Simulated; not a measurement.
C₂H₅F₂Si (SMILES [CH2+]C[SiH](F)F) (charge +1)

Input

```
crystal:
  periodic: [false, false, false]
  atoms:
    - {symbol: C, position_ang: [-0.563983, 0.534072, 0.629687]}
    - {symbol: C, position_ang: [-1.198799, 0.413054, 1.840932]}
    - {symbol: F, position_ang: [1.421240, 1.355466, 2.750806]}
    - {symbol: F, position_ang: [1.158219, -1.242993, 2.364901]}
    - {symbol: Si, position_ang: [0.512947, 0.072245, 2.979382]}
    - {symbol: H, position_ang: [-0.359589, -0.342626, 0.001085]}
    - {symbol: H, position_ang: [-0.180069, 1.501239, 0.279417]}
    - {symbol: H, position_ang: [-1.724947, -0.525262, 2.077886]}
    - {symbol: H, position_ang: [-1.544442, 1.322674, 2.357150]}
    - {symbol: H, position_ang: [-0.052434, -0.069781, 4.321982]}
basis:
  gaussian:
    orbitals: def2-TZVPD
total_charge: 1
hamiltonian:
  xc: {name: PBE0}
output: {forces: true, orbitals: {seedname: orbitals}}
```

Launched as:

```sh
dft run input.yaml --threads 2 --pin off --max-ram 4350MiB --events-out events.jsonl --progress --plain --runs-dir runs
```

Geometry: B3LYP-D3(BJ)/def2-SVP.

The calculation used isolated molecule in a Gaussian basis; Kohn-Sham density functional theory, functional PBE0.

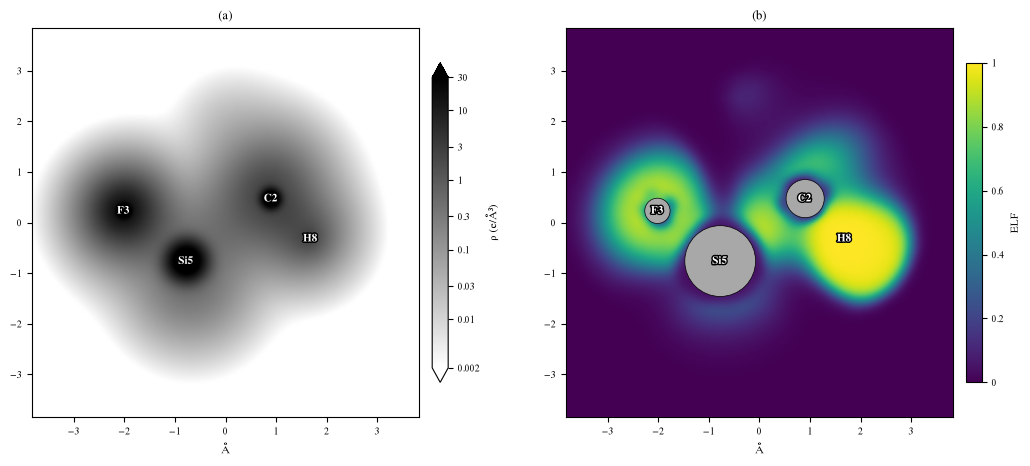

Figure 1. (a) electron density; (b) electron localisation function on the plane of atoms C2, Si5 and F3. Grey discs cover the atomic cores in the ELF map.

Q: Interpret the plot.

A:
- The section cuts through C, F, Si and H sites.
- Si–F (1.59 Å): ρ at the midpoint is about 1.2 e/Å³; the ELF peaks at about 0.85 in the valence shell of F, 0.6 Å from its nucleus, and is about 0.55 at the midpoint.
- C–Si (2.08 Å): ρ at the midpoint is about 0.56 e/Å³, with its minimum of 0.5 e/Å³ about 1.3 Å from C; the ELF peaks at about 0.90 between the atoms (a covalent bond).
- C–H (1.10 Å): the density is about 2 e/Å³ at the midpoint; the ELF climbs to about 1 towards the hydrogen, as it does in any bond to H: a covalent bond by its length.
- The ELF also peaks beside F3, away from the bonds: lone-pair regions.

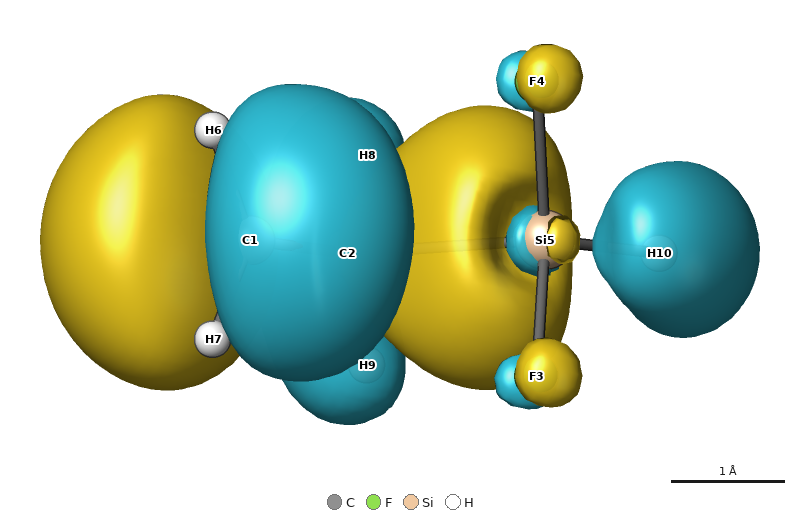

Figure 2. One frontier orbital at ±0.08 Å⁻³ᐟ² (yellow and cyan are the two phases), seen from one side.

Q: Which orbital is it: HOMO or LUMO?

A: The LUMO, at −8.95 eV. By Hirshfeld shares it lies mainly on C1 (about 45 %), Si5 (about 15 %) and C2 (about 15 %).

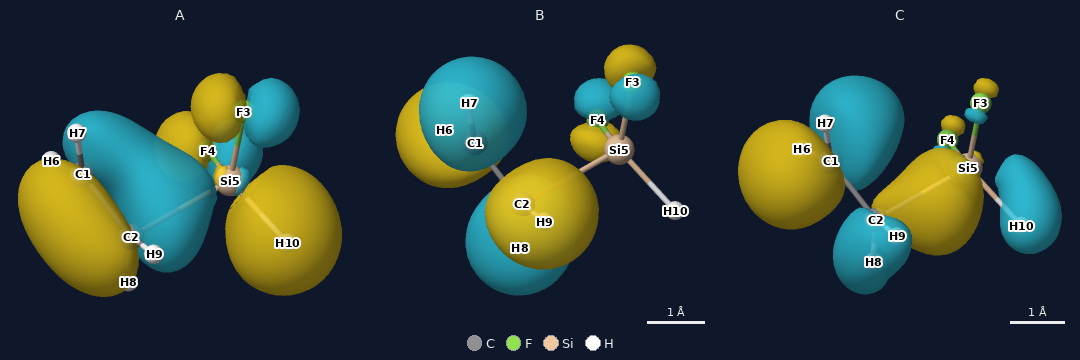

Figure 3. Three frontier orbitals at ±0.1 Å⁻³ᐟ² (yellow and cyan are the two phases), in no order.

Q: Which picture is the HOMO−1, the HOMO and the LUMO?

A: B is the HOMO−1 (−17.02 eV). It lies mainly on C2 (about 25 %), C1 (about 25 %), H8 (about 10 %), H9 (about 10 %), H7 (about 10 %) and H6 (about 10 %). A is the HOMO (−15.75 eV). By Hirshfeld shares it lies mainly on C2 (about 25 %), C1 (about 20 %), Si5 (about 20 %), H10 (about 15 %), F4 (about 10 %) and F3 (about 10 %). C is the LUMO (−8.95 eV). It lies mainly on C1 (about 45 %), Si5 (about 15 %) and C2 (about 15 %).

Q: What is the HOMO–LUMO gap?

A: 6.80 eV between the orbital energies.

Run time: the run behind this (10 atoms in its input) took 8.1 s of wall time on 2 threads of Arm Neoverse V1. The host was shared with other jobs. The program was a development build.
